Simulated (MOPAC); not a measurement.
# One shape, several levels: C3H4GeO (SMILES O=[C]1C=[CH][GeH2]1)

We compute a comparison of 6 runs (AM1, MNDO, PM3, PM6, PM6-D3H4, PM7) of C3H4GeO. 

Program for the calculation: MOPAC 23.2.5.

7 further runs of the same task are left out: 2 that didn't finish, 5 set aside as unsound or not needed.

## (1) The molecule

C3H4GeO: 9 atoms, total charge 0, spin state singlet. SMILES: `O=[C]1C=[CH][GeH2]1`. The shape comes from GFN2-xTB, which is rough for such elements, and wasn't checked as a minimum.

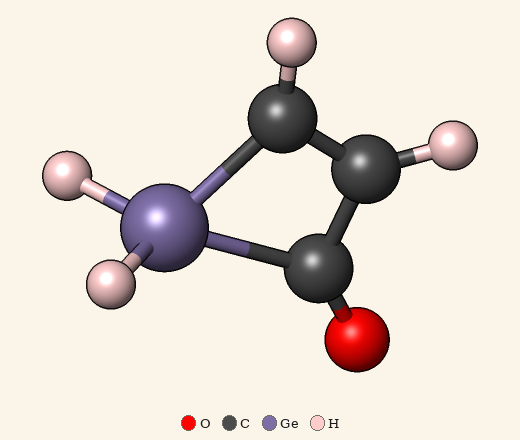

Viewed from a chosen angle; oxygen red, carbon dark grey, germanium purple, hydrogen pink.

## (2) Energy and gradient at AM1 (run 1)

File calc.mop:

```
AM1 DISP GRADIENTS BONDS 1SCF AUX(PRECISION=6) THREADS=1
gradient of C3H4GeO

O 1.503970 1 -1.453080 1 1.303200 1
C 0.826830 1 -0.725590 1 0.648580 1
C 1.133310 1 0.315530 1 -0.334070 1
C -0.039270 1 0.812470 1 -0.760740 1
Ge -1.190350 1 -0.350120 1 0.368520 1
H 2.138110 1 0.587550 1 -0.621590 1
H -0.139010 1 1.597250 1 -1.493580 1
H -2.151870 1 -1.213960 1 -0.433070 1
H -2.081710 1 0.429940 1 1.322760 1
```

Launch:

```bash
mopac calc.mop
```

calc.out:

```text
MOPAC v23.2.5
AM1 CALCULATION RESULTS
[...]
           Empirical Formula: C3 H4 O Ge  =     9 atoms
      MOLECULAR POINT GROUP   :   Cs
[...]
     SCF FIELD WAS ACHIEVED
[...]
                              SUM =         30.05119 KCAL/MOL = FINAL HEAT OF FORMATION
          TOTAL ENERGY            =       -839.27066 EV
          ELECTRONIC ENERGY       =      -2512.55916 EV
          CORE-CORE REPULSION     =       1673.28850 EV
          COSMO AREA              =        122.69 SQUARE ANGSTROMS
          COSMO VOLUME            =        113.78 CUBIC ANGSTROMS
          GRADIENT NORM           =         84.85218          =       28.28406 PER ATOM
          IONIZATION POTENTIAL    =          9.502999 EV
          HOMO LUMO ENERGIES (EV) =         -9.503 -0.531
          NO. OF FILLED LEVELS    =         13
          MOLECULAR WEIGHT        =        128.6540         POINT GROUP:  Cs
[...]
 DIPOLE           X         Y         Z       TOTAL
 POINT-CHG.    -1.806     0.688    -0.582     2.019
 HYBRID         0.473     0.708    -0.677     1.087
 SUM           -1.334     1.396    -1.258     2.305
[...]
 * JOB ENDED NORMALLY *
[...]
```

It took 0.04 s on 1 thread of Arm Neoverse N1, shared host.

## (3) Energy and forces at MNDO (run 2)

File c3h4geo.mop:

```
MNDO 1SCF BONDS DISP GRADIENTS AUX(PRECISION=6) THREADS=1
C3H4GeO

O 1.503970 1 -1.453080 1 1.303200 1
C 0.826830 1 -0.725590 1 0.648580 1
C 1.133310 1 0.315530 1 -0.334070 1
C -0.039270 1 0.812470 1 -0.760740 1
Ge -1.190350 1 -0.350120 1 0.368520 1
H 2.138110 1 0.587550 1 -0.621590 1
H -0.139010 1 1.597250 1 -1.493580 1
H -2.151870 1 -1.213960 1 -0.433070 1
H -2.081710 1 0.429940 1 1.322760 1
```

Launch:

```bash
mopac c3h4geo.mop
```

c3h4geo.out:

```text
MOPAC v23.2.5
MNDO CALCULATION RESULTS
[...]
           Empirical Formula: C3 H4 O Ge  =     9 atoms
      MOLECULAR POINT GROUP   :   Cs
[...]
     SCF FIELD WAS ACHIEVED
[...]
                              SUM =         22.67211 KCAL/MOL = FINAL HEAT OF FORMATION
          TOTAL ENERGY            =       -839.99393 EV
          ELECTRONIC ENERGY       =      -2515.91007 EV
          CORE-CORE REPULSION     =       1675.91614 EV
          COSMO AREA              =        122.69 SQUARE ANGSTROMS
          COSMO VOLUME            =        113.78 CUBIC ANGSTROMS
          GRADIENT NORM           =        136.84322          =       45.61441 PER ATOM
          IONIZATION POTENTIAL    =          9.186976 EV
          HOMO LUMO ENERGIES (EV) =         -9.187  0.297
          NO. OF FILLED LEVELS    =         13
          MOLECULAR WEIGHT        =        128.6540         POINT GROUP:  Cs
[...]
 DIPOLE           X         Y         Z       TOTAL
 POINT-CHG.    -3.057    -0.208     0.288     3.077
 HYBRID         0.849     0.876    -0.847     1.485
 SUM           -2.207     0.668    -0.559     2.373
[...]
 * JOB ENDED NORMALLY *
[...]
```

Wall time 0.04 s (1 thread of Arm Neoverse N1, shared host).

Runs 3 to 5 aren't shown in full; the table further down has their settings and results.

## (4) Energy and gradient at PM7 (run 6)

File job.mop:

```
PM7 1SCF DISP GRADIENTS BONDS AUX(PRECISION=9) THREADS=1
C3H4GeO, PM7

O 1.503970 1 -1.453080 1 1.303200 1
C 0.826830 1 -0.725590 1 0.648580 1
C 1.133310 1 0.315530 1 -0.334070 1
C -0.039270 1 0.812470 1 -0.760740 1
Ge -1.190350 1 -0.350120 1 0.368520 1
H 2.138110 1 0.587550 1 -0.621590 1
H -0.139010 1 1.597250 1 -1.493580 1
H -2.151870 1 -1.213960 1 -0.433070 1
H -2.081710 1 0.429940 1 1.322760 1
```

Launch:

```bash
mopac job.mop
```

job.out:

```text
MOPAC v23.2.5
PM7 CALCULATION RESULTS
[...]
           Empirical Formula: C3 H4 O Ge  =     9 atoms
      MOLECULAR POINT GROUP   :   Cs
[...]
     SCF FIELD WAS ACHIEVED
[...]
                              SUM =         31.03741 KCAL/MOL = FINAL HEAT OF FORMATION
          TOTAL ENERGY            =       -803.24706 EV
          ELECTRONIC ENERGY       =      -2421.37650 EV
          CORE-CORE REPULSION     =       1618.12944 EV
          COSMO AREA              =        122.69 SQUARE ANGSTROMS
          COSMO VOLUME            =        113.78 CUBIC ANGSTROMS
          GRADIENT NORM           =         64.77730          =       21.59243 PER ATOM
          IONIZATION POTENTIAL    =          9.405089 EV
          HOMO LUMO ENERGIES (EV) =         -9.405 -1.254
          NO. OF FILLED LEVELS    =         13
          MOLECULAR WEIGHT        =        128.6540         POINT GROUP:  Cs
[...]
 DIPOLE           X         Y         Z       TOTAL
 POINT-CHG.    -1.660     1.254    -1.109     2.358
 HYBRID         0.388     0.189    -0.190     0.472
 SUM           -1.272     1.443    -1.299     2.321
[...]
 * JOB ENDED NORMALLY *
[...]
```

It took 0.04 s on 1 thread of Arm Neoverse N1, shared host.

## (5) The series

```tsv
run	level	heat of formation (kcal/mol)	dipole moment (D)	HOMO energy (eV)	LUMO energy (eV)	wall time
1	AM1	30.05	2.30	-9.50	-0.53	0.04 s
2	MNDO	22.67	2.37	-9.19	0.30	0.04 s
3	PM3	30.17	1.89	-9.64	-1.28	0.04 s
4	PM6	21.79	2.98	-9.52	-0.57	0.04 s
5	PM6-D3H4	21.24	2.98	-9.52	-0.57	0.04 s
6	PM7	31.04	2.32	-9.40	-1.25	0.04 s
```

## (6) Outcome

| quantity | value |
| --- | --- |
| run 6: total energy | -29.51878 Eh |
| run 6: dipole moment | 2.32 D |
| run 6: HOMO energy | -9.40 eV |
| run 6: LUMO energy | -1.25 eV |
| run 6: HOMO–LUMO gap | 8.15 eV |
| run 6: dispersion energy | -1.26 kJ/mol |
| run 6: heat of formation at this unrelaxed shape | 31.0 kcal/mol |
| run 6: largest force on an atom | 1.548 eV/Å |

**Reading.** The dipole moment (its size) runs from 1.89 D (PM3) to 2.98 D (PM6). The HOMO–LUMO gap runs from 8.15 eV (PM7) to 9.48 eV (MNDO). Force-field and semi-empirical energies have zeros of their own, so their totals don't compare. All runs together took 0.24 s, the longest 0.04 s.
